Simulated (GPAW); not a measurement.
# Polarising B/Cu(111) with a field along the normal

The dipole of the cell at several fields, atoms fixed. What does the strongest field give, and what length does the slope stand for?

**Method.** GPAW 26.7.0, plane waves (500 eV), PAW setups, PBE, 14×14 mesh, a dipole layer in the vacuum; geometry relaxed without an applied field with GPAW. The cell's area is 5.64 Å², and e/ε0 = 180.95 V Å.

Results, with one row withheld:

```
field (V/Å)  dipole (e Å)
       −0.2       −0.0898
       −0.1       −0.0561
      −0.05       −0.0393
       0.05       −0.0056
        0.1        0.0112
        0.2        0.0449
        0.3             ?
```

**Question.** What is the dipole at 0.3 V/Å?

A: A line through the 6 points has the slope α = 0.337 e Å per V/Å and the intercept p₀ = −0.0225 e Å (r.m.s. residual 1.5e−05). At 0.3 V/Å it gives p = −0.0225 + 0.337 × 0.3 = 0.0786 e Å; the run gives 0.0787 e Å, so the response stays linear to 0.1 % of the induced part. Dividing by ε0 and the area: α/(ε0 A) = 0.337 × 180.95 / 5.64 = 10.80 Å, against 7.93 Å between the outer nuclei.

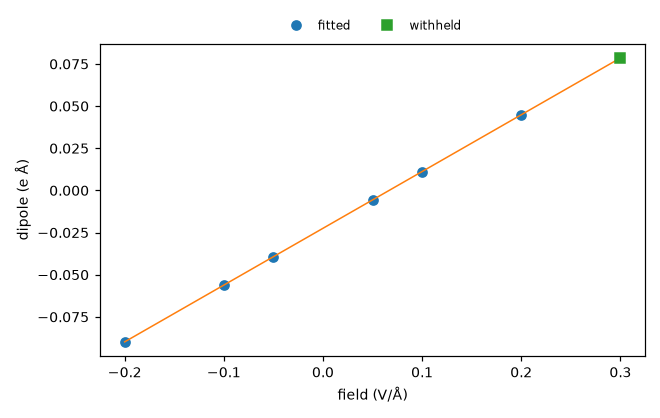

The line and the withheld run.

**Limits.** This is the electronic response alone; ions that move would add to it in polar layers. No run was spin-polarised, so magnetic states weren't tested.

Wall times in the study that this comes from, which may hold more runs than are used here (GPAW, PBE, Cu4B, 5 atoms, k-mesh 14×14, cutoff 500 eV), all on 1 thread of AMD EPYC 9R14 (Zen 4), shared host:

| run | runs | wall time |
| --- | --- | --- |
| relaxation | 1 | 12 min |
| whole script | 8 | 2.3 to 11 min each |

[Logs are printed without paths, hosts, clocks, repeated set-up lines and the standing remarks that a program may print on its own settings, such as how far it seeks lower states.]
